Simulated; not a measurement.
## Geometry relaxation of GePH6Cl

The run: geometry relaxation of GePH6Cl. Method and program: RKS r2SCAN-D4/def2-SVP.

The input holds or restrains some coordinates. It belongs to a series of runs on one base structure; here: pulled along the bonds that form and break, towards end A. Figures and captions count atoms from 1; the log counts them from 0 in places.

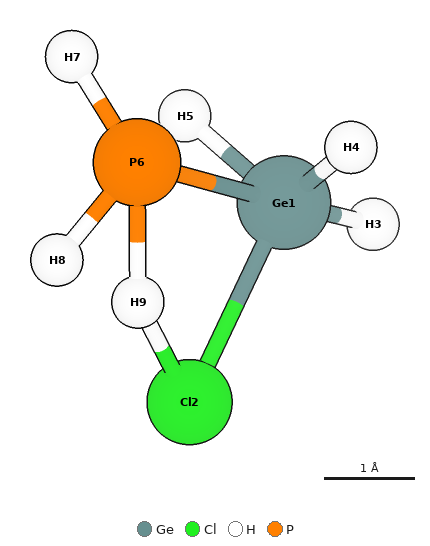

*The structure as given in the input (ball-and-stick view, seen at a tilt; atoms are numbered from 1 in the order of the input). Sticks mark near contacts.*

Bond lengths as drawn: Cl–Ge 2.57 Å, Cl–H 1.54 Å, Ge–H 1.55 Å, Ge–P 2.57 Å and H–P 1.42 to 1.60 Å.

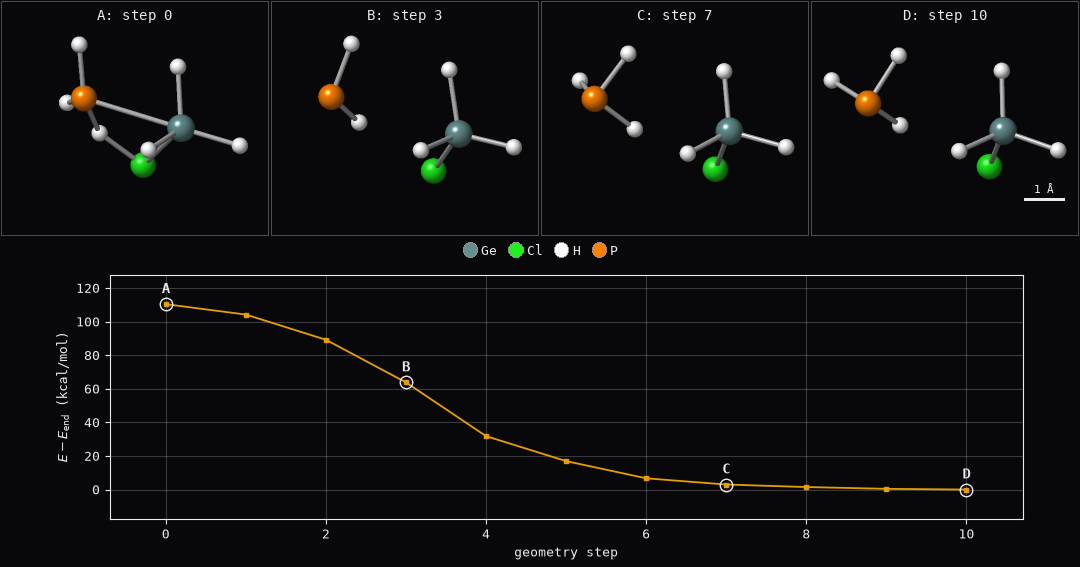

*Frames of the restrained relaxation (ball-and-stick view, seen at a tilt) above the curves, on which the letters mark them (the first geometry is step 0 here and step 1 in the log).*

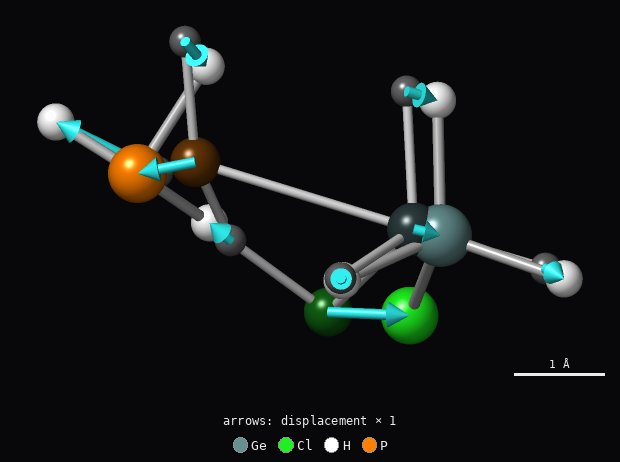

*Start (faint) and end (solid) with the displacements as teal arrows, at true length (ball-and-stick view, seen at a tilt). The two geometries are laid on each other by the best rigid fit.*

H8 moves most after the best rigid fit: 1.32 Å. Largest moves by element: H 1.32 Å, Cl 0.93 Å, P 0.67 Å, Ge 0.31 Å. Distances before and after: Cl2–H9 1.538 → 2.575 Å, Ge1–P6 2.570 → 3.480 Å, Ge1–Cl2 2.570 → 2.205 Å, P6–H9 1.601 → 1.425 Å. Bonds break: Cl2–H9 (1.54 → 2.57 Å), Ge1–P6 (2.57 → 3.48 Å). Among the angles that change: H8–P6–H9 43.0° → 92.4°, H7–P6–H9 141.1° → 93.2°, H7–P6–H8 109.4° → 92.1°. Over 10 geometry steps the energy falls by 110.4 kcal/mol. The largest force component goes from 2.7 to 0.43 eV/Å. (Atoms are counted from 1 in the order of the input.)

The input and output of the run follow.

**Input file**
```yaml
crystal:
  periodic: [false, false, false]
  atoms:
    - { symbol: Ge, position_ang: [0.0, 0.0, 0.0] }
    - { symbol: Cl, position_ang: [0.0, 0.0, 2.57] }
    - { symbol: H, position_ang: [1.4616, 0.0, -0.5162] }
    - { symbol: H, position_ang: [-0.73, 1.2648, -0.5162] }
    - { symbol: H, position_ang: [-0.73, -1.2648, -0.5162] }
    - { symbol: P, position_ang: [-2.4389, 0.0, 0.8104] }
    - { symbol: H, position_ang: [-3.2053, -0.8853, 0.0071] }
    - { symbol: H, position_ang: [-2.4887, -0.4268, 2.1638] }
    - { symbol: H, position_ang: [-1.4561, 0.0, 2.0743] }
basis:
  gaussian: { orbitals: def2-SVP }
hamiltonian:
  xc: r2scan
  dispersion: d4
relax:
  f_tol: 0.15
  max_steps: 25
  restrain:
    - { distance: [0, 5], at: 3.47, k: 30.0 }
    - { distance: [8, 1], at: 2.57, k: 30.0 }
    - { distance: [0, 1], at: 2.22, k: 30.0 }
    - { distance: [8, 5], at: 1.42, k: 30.0 }
```

Launched with:
```bash
dft run input.yaml --threads 4 --pin off --max-ram 5120MiB --backend cpu --events-out ev --progress --plain --runs-dir out
```

**The program's output**
```
The last accepted step is kept in [file] (removed where the run ends without a failure and the disk answers)
Engine: dft, x86_64-unknown-linux-gnu
Functional definition: r2SCAN
  parameter k0 = 0.174
  parameter k1 = 0.065
  parameter a1 = 4.9479
  exchange = r2scan_x(k0 = k0, k1 = k1, a1 = a1)
  correlation = r2scan_c
1101 factors; their error is unknown
mean field evaluation 1: about -78406.0103 eV, gradient 2.3e1 eV
mean field evaluation 2: about -78392.4398 eV, gradient 5.8e1 eV
mean field evaluation 4: about -78407.2891 eV, gradient 2.4e0 eV
mean field evaluation 8: about -78407.3117 eV, gradient 1.5e-1 eV
mean field evaluation 16: about -78407.2598 eV, gradient 8.7e-5 eV
mean field -78407.25978416 eV, -2881.4136507183 hartree, gradient 8.7e-5 eV, S^2 0.000000; 0 other end points of the search recorded, 0 dependent functions left out
the calculation of the forces begins
reference -78407.25979321 eV, -2881.4136510509 hartree; 35, 35 occupied and 63, 63 virtual orbitals, 1101 factors
relax step   1: F+E_penalty+E_count = -78407.31122947 eV  Δ(F+E_penalty+E_count) = +0.000e0 eV  max|allowed force component| = 2.725e0 eV/Å  E_restraint = 30.44903275 eV  max|allowed force component, restraints' pulls added| = 3.086e1 eV/Å  Δτ_max = 0.0000 Å  (28 SCF iters, accepted)
  distance Ge 0 - P 5 = 2.5700 Å
  distance H 8 - Cl 1 = 1.5382 Å
  distance Ge 0 - Cl 1 = 2.5700 Å
  distance H 8 - P 5 = 1.6010 Å
these checks for a lower state are left out or cut short: starts, cluster_reference, orbital_swaps, neighbouring_geometries, increment
1101 factors; their error is unknown
mean field -78407.52994684 eV, -2881.4235790138 hartree, gradient 1.0e-5 eV, S^2 0.000000; 0 other end points of the search recorded, 0 dependent functions left out
[... from here on the field's lines of each further geometry are left out, up to the last ...]
relax step   2: F+E_penalty+E_count = -78407.58044839 eV  Δ(F+E_penalty+E_count) = -2.692e-1 eV  max|allowed force component| = 3.868e0 eV/Å  E_restraint = 14.23232505 eV  max|allowed force component, restraints' pulls added| = 2.110e1 eV/Å  Δτ_max = 0.1948 Å  (36 SCF iters, accepted)
relax step   3: F+E_penalty+E_count = -78408.23133329 eV  Δ(F+E_penalty+E_count) = -6.509e-1 eV  max|allowed force component| = 4.349e0 eV/Å  E_restraint = 4.41302088 eV  max|allowed force component, restraints' pulls added| = 1.170e1 eV/Å  Δτ_max = 0.1949 Å  (33 SCF iters, accepted)
relax step   4: F+E_penalty+E_count = -78409.33273975 eV  Δ(F+E_penalty+E_count) = -1.101e0 eV  max|allowed force component| = 3.283e0 eV/Å  E_restraint = 0.66602846 eV  max|allowed force component, restraints' pulls added| = 5.018e0 eV/Å  Δτ_max = 0.1949 Å  (28 SCF iters, accepted)
relax step   5: F+E_penalty+E_count = -78410.72035530 eV  Δ(F+E_penalty+E_count) = -1.388e0 eV  max|allowed force component| = 1.938e0 eV/Å  E_restraint = 0.04400365 eV  max|allowed force component, restraints' pulls added| = 2.041e0 eV/Å  Δτ_max = 0.1949 Å  (33 SCF iters, accepted)
relax step   6: F+E_penalty+E_count = -78411.36516041 eV  Δ(F+E_penalty+E_count) = -6.448e-1 eV  max|allowed force component| = 1.503e0 eV/Å  E_restraint = 0.02792105 eV  max|allowed force component, restraints' pulls added| = 2.004e0 eV/Å  Δτ_max = 0.1955 Å  (28 SCF iters, accepted)
relax step   7: F+E_penalty+E_count = -78411.80903045 eV  Δ(F+E_penalty+E_count) = -4.439e-1 eV  max|allowed force component| = 1.283e0 eV/Å  E_restraint = 0.01138844 eV  max|allowed force component, restraints' pulls added| = 1.241e0 eV/Å  Δτ_max = 0.1962 Å  (27 SCF iters, accepted)
relax step   8: F+E_penalty+E_count = -78411.96978005 eV  Δ(F+E_penalty+E_count) = -1.607e-1 eV  max|allowed force component| = 7.493e-1 eV/Å  E_restraint = 0.01316267 eV  max|allowed force component, restraints' pulls added| = 6.807e-1 eV/Å  Δτ_max = 0.1999 Å  (26 SCF iters, accepted)
relax step   9: F+E_penalty+E_count = -78412.03454460 eV  Δ(F+E_penalty+E_count) = -6.476e-2 eV  max|allowed force component| = 7.037e-1 eV/Å  E_restraint = 0.00536793 eV  max|allowed force component, restraints' pulls added| = 5.701e-1 eV/Å  Δτ_max = 0.1948 Å  (26 SCF iters, accepted)
relax step  10: F+E_penalty+E_count = -78412.08097290 eV  Δ(F+E_penalty+E_count) = -4.643e-2 eV  max|allowed force component| = 5.340e-1 eV/Å  E_restraint = 0.00640016 eV  max|allowed force component, restraints' pulls added| = 2.407e-1 eV/Å  Δτ_max = 0.2000 Å  (27 SCF iters, accepted)
the calculation of the forces begins
reference -78412.05225251 eV, -2881.5897706818 hartree; 35, 35 occupied and 63, 63 virtual orbitals, 1101 factors
relax step  11: F+E_penalty+E_count = -78412.09962484 eV  Δ(F+E_penalty+E_count) = -1.865e-2 eV  max|allowed force component| = 4.310e-1 eV/Å  E_restraint = 0.00568095 eV  max|allowed force component, restraints' pulls added| = 1.143e-1 eV/Å  Δτ_max = 0.1998 Å  (27 SCF iters, accepted)
  distance Ge 0 - P 5 = 3.4801 Å
  distance H 8 - Cl 1 = 2.5748 Å
  distance Ge 0 - Cl 1 = 2.2050 Å
  distance H 8 - P 5 = 1.4255 Å
1101 factors; their error is unknown
mean field evaluation 96: about -78412.1020 eV, gradient 7.6e-1 eV
mean field -78412.05224291 eV, -2881.5897703292 hartree, gradient 2.4e-5 eV, S^2 0.000000; 1 other end points of the search recorded, 0 dependent functions left out
the calculation of the forces begins
reference -78412.05225251 eV, -2881.5897706818 hartree; 35, 35 occupied and 63, 63 virtual orbitals, 1101 factors
Total energy: -78412.09963444 eV, -2881.5915119355 hartree
Atom 0 at     0.300157    -0.024851    -0.067240 Å, force     0.405632     0.018742     0.327573 eV/Å
Atom 1 at     0.777872    -0.042825     2.085323 Å, force     0.049005     0.000547    -0.430979 eV/Å
Atom 2 at     1.633860     0.198223    -0.787653 Å, force    -0.015307    -0.007783    -0.000382 eV/Å
Atom 3 at    -0.679344     1.124773    -0.307886 Å, force     0.023045    -0.013969    -0.002014 eV/Å
Atom 4 at    -0.301428    -1.390063    -0.398039 Å, force     0.003284    -0.014287    -0.010656 eV/Å
Atom 5 at    -2.955613     0.224595     1.136338 Å, force    -0.421741    -0.036958     0.127354 eV/Å
Atom 6 at    -2.769429    -0.983734     0.394729 Å, force     0.007247     0.014085     0.009581 eV/Å
Atom 7 at    -3.801756    -0.429174     2.090324 Å, force    -0.003222     0.050354    -0.050792 eV/Å
Atom 8 at    -1.791718     0.010956     1.931104 Å, force    -0.047943    -0.010730     0.030316 eV/Å
Dipole moment:    -0.006610    -0.151585    -0.346200 e Å
```

**Trajectory as extended XYZ (Å, eV, eV/Å), 11 frames, from step=1 to step=11**
```
9
Properties=species:S:1:pos:R:3:forces:R:3 step=1 energy=-78407.31123
Ge    0.0000    0.0000    0.0000   -1.5793  -0.2323  -1.0800
Cl    0.0000    0.0000    2.5700    1.0607   0.3232   0.0730
H     1.4616    0.0000   -0.5162    0.3527  -0.0651   1.0111
H    -0.7300    1.2648   -0.5162    0.8486   0.1030  -0.2950
H    -0.7300   -1.2648   -0.5162    1.0972  -0.1497  -0.6061
P    -2.4389    0.0000    0.8104   -2.2282   2.7251  -1.0133
H    -3.2053   -0.8853    0.0071    0.2971  -1.0167   0.6525
H    -2.4887   -0.4268    2.1638   -1.6214  -1.0708   0.7550
H    -1.4561    0.0000    2.0743    1.7727  -0.6167   0.5027
9
Properties=species:S:1:pos:R:3:forces:R:3 step=2 energy=-78407.58045
Ge    0.1291   -0.0019    0.0220   -3.3863   0.1468   0.2301
Cl    0.1758    0.0036    2.5305    0.8262   0.1201  -1.5250
H     1.4847   -0.0006   -0.5110    1.9151  -0.0515   0.0960
H    -0.7132    1.2574   -0.5153    1.1780  -0.5906   0.4310
H    -0.7105   -1.2582   -0.5191    1.1802   0.5142   0.4406
P    -2.6203    0.0393    0.8699   -2.1263   3.8681  -0.6558
H    -3.2097   -0.9030    0.0104    0.6895  -1.6476   0.5189
H    -2.5137   -0.4439    2.1821   -2.2594  -1.4616   1.7283
H    -1.6096   -0.0049    2.0078    1.9830  -0.8979  -1.2642
9
Properties=species:S:1:pos:R:3:forces:R:3 step=3 energy=-78408.23133
Ge    0.2251   -0.0021    0.0686   -4.3494   0.2195   0.5107
Cl    0.3566    0.0047    2.4577    0.3709  -0.0042  -1.9258
H     1.5190   -0.0010   -0.5164    2.6201  -0.0602  -0.5198
H    -0.6951    1.2437   -0.5013    1.3643  -0.8779   0.7859
H    -0.6951   -1.2453   -0.5010    1.2931   0.8010   0.8461
P    -2.7897    0.0991    0.9146   -2.6263   3.2081  -0.4753
H    -3.1928   -0.9281    0.0172    1.1148  -1.2256   0.6416
H    -2.5535   -0.4640    2.2058   -2.6645  -1.7385   1.6604
H    -1.7620   -0.0192    1.9320    2.8770  -0.3222  -1.5237
9
Properties=species:S:1:pos:R:3:forces:R:3 step=4 energy=-78409.33274
Ge    0.2626   -0.0040    0.1005   -3.2831   0.2119  -0.2275
Cl    0.5022    0.0060    2.3679   -0.0146  -0.0403  -1.3843
H     1.5700   -0.0026   -0.5272    1.7696  -0.0555  -0.3730
H    -0.6589    1.2220   -0.4746    1.1943  -0.7361   0.8257
H    -0.6624   -1.2256   -0.4724    1.1295   0.6570   0.8765
P    -2.9674    0.1662    0.9581   -1.9379   1.2363   0.0763
H    -3.1533   -0.9492    0.0377    1.0076  -0.2075   0.9231
H    -2.6260   -0.5020    2.2326   -2.4113  -1.2924   0.7840
H    -1.8541   -0.0229    1.8545    2.5459   0.2267  -1.5008
9
Properties=species:S:1:pos:R:3:forces:R:3 step=5 energy=-78410.72035
Ge    0.1992    0.0044    0.0394    0.0961  -0.0289   0.1380
Cl    0.6080   -0.0010    2.2257   -0.2759  -0.0185  -0.5864
H     1.6121   -0.0080   -0.5133    0.2784  -0.0146  -0.1895
H    -0.5750    1.2558   -0.3984    0.1829  -0.0215   0.1815
H    -0.5796   -1.2578   -0.3855    0.2083   0.0948   0.2311
P    -3.1364    0.2401    1.0210    0.2240  -1.1936   0.8469
H    -3.0424   -0.9494    0.1378    0.1384   0.6735   0.7994
H    -2.7992   -0.5658    2.2473   -1.9378  -0.3181  -0.1442
H    -1.8742   -0.0303    1.7030    1.0856   0.8269  -1.2767
9
Properties=species:S:1:pos:R:3:forces:R:3 step=6 energy=-78411.36516
Ge    0.1948    0.0081    0.0397    0.7712  -0.1012   0.1522
Cl    0.6682   -0.0031    2.2063   -0.3047   0.0029  -0.4969
H     1.6182   -0.0093   -0.5292   -0.0108   0.0106  -0.1590
H    -0.5604    1.2634   -0.3781    0.0167   0.1228   0.1108
H    -0.5648   -1.2572   -0.3619    0.0504  -0.0390   0.1414
P    -3.1365    0.2254    1.0526    0.6184  -1.4409   1.4209
H    -3.0225   -0.9470    0.1807    0.0204   0.4852   0.4747
H    -2.9821   -0.6283    2.2763   -1.5032   0.1986  -0.6317
H    -1.8024    0.0359    1.5906    0.3416   0.7609  -1.0124
9
Properties=species:S:1:pos:R:3:forces:R:3 step=7 energy=-78411.80903
Ge    0.2085    0.0070    0.0410    0.8557  -0.0671   0.0909
Cl    0.7176   -0.0056    2.1941   -0.2713   0.0156  -0.4510
H     1.6198   -0.0061   -0.5617   -0.0489   0.0130  -0.1477
H    -0.5513    1.2715   -0.3548    0.0192   0.0552   0.1066
H    -0.5545   -1.2616   -0.3386    0.0324  -0.0331   0.1063
P    -3.1111    0.1868    1.0937    0.1113  -0.8273   1.2832
H    -3.0066   -0.9429    0.2079    0.0507   0.1148   0.1904
H    -3.1715   -0.6759    2.2956   -0.7090   0.3688  -0.7477
H    -1.7383    0.1148    1.4998   -0.0401   0.3601  -0.4309
9
Properties=species:S:1:pos:R:3:forces:R:3 step=8 energy=-78411.96978
Ge    0.2371   -0.0478    0.0424    0.5318   0.2099   0.0522
Cl    0.7382   -0.0491    2.1904   -0.0272  -0.0225  -0.4829
H     1.5724    0.0714   -0.7191   -0.0837  -0.0364   0.1234
H    -0.6568    1.1749   -0.2151    0.1833  -0.0745  -0.0675
H    -0.4793   -1.3546   -0.2830    0.0414  -0.0703   0.0250
P    -3.0860    0.2113    1.0931   -0.2295  -0.5155   0.7493
H    -2.8568   -0.8956    0.2095    0.0332   0.1144   0.0802
H    -3.3243   -0.6819    2.2177   -0.2763   0.2788  -0.4253
H    -1.7318    0.2594    1.5410   -0.1730   0.1160  -0.0545
9
Properties=species:S:1:pos:R:3:forces:R:3 step=9 energy=-78412.03455
Ge    0.2350   -0.0344   -0.0010    0.7037   0.0264   0.2334
Cl    0.7697   -0.0392    2.1427   -0.0773   0.0277  -0.4700
H     1.5880    0.0656   -0.7280   -0.1049  -0.0143   0.0159
H    -0.6312    1.1976   -0.2856    0.0204  -0.0798   0.0139
H    -0.4575   -1.3645   -0.2896    0.0007   0.0184  -0.0241
P    -3.0549    0.1992    1.1236   -0.6046  -0.1953   0.6496
H    -2.7751   -0.8851    0.2448    0.0620  -0.0779   0.0024
H    -3.5164   -0.6894    2.1860    0.0973   0.3474  -0.4653
H    -1.7450    0.2381    1.6841   -0.0974  -0.0526   0.0441
9
Properties=species:S:1:pos:R:3:forces:R:3 step=10 energy=-78412.08097
Ge    0.2673   -0.0258   -0.0294    0.5340   0.0316   0.2843
Cl    0.7934   -0.0246    2.1129   -0.0247   0.0033  -0.4347
H     1.6079    0.1108   -0.7644   -0.0649   0.0124  -0.0025
H    -0.6573    1.1670   -0.2857    0.0416  -0.0240  -0.0049
H    -0.4009   -1.3647   -0.3278    0.0028  -0.0399  -0.0134
P    -3.0099    0.2160    1.1250   -0.4316  -0.0552   0.2850
H    -2.7587   -0.9293    0.3137    0.0010  -0.0441  -0.0230
H    -3.6698   -0.5736    2.1307    0.0135   0.1216  -0.1475
H    -1.7593    0.1121    1.8019   -0.0719  -0.0056   0.0568
9
Properties=species:S:1:pos:R:3:forces:R:3 step=11 energy=-78412.09963
Ge    0.3002   -0.0249   -0.0672    0.4056   0.0187   0.3276
Cl    0.7779   -0.0428    2.0853    0.0490   0.0005  -0.4310
H     1.6339    0.1982   -0.7877   -0.0153  -0.0078  -0.0004
H    -0.6793    1.1248   -0.3079    0.0230  -0.0140  -0.0020
H    -0.3014   -1.3901   -0.3980    0.0033  -0.0143  -0.0107
P    -2.9556    0.2246    1.1363   -0.4217  -0.0370   0.1274
H    -2.7694   -0.9837    0.3947    0.0072   0.0141   0.0096
H    -3.8018   -0.4292    2.0903   -0.0032   0.0504  -0.0508
H    -1.7917    0.0110    1.9311   -0.0479  -0.0107   0.0303
```

**Key numbers**

```json
{"quantity": "outcome", "value": "converged under the restraints of the input"}
{"quantity": "total energy", "value": "−78412.0996 eV"}
{"quantity": "mean-field energy", "value": "−78412.0523 eV"}
{"quantity": "largest force (length of the vector) at the end, held atoms and coordinates included", "value": "0.522 eV/Å"}
{"quantity": "hardware", "value": "4 threads of Intel Xeon @ 2.50GHz (Skylake/Cascade Lake), 12 GiB of memory available, shared host"}
{"quantity": "wall time", "value": "30 s (CPU time 1.8 min)"}
{"quantity": "peak memory", "value": "0.2 GiB"}
```
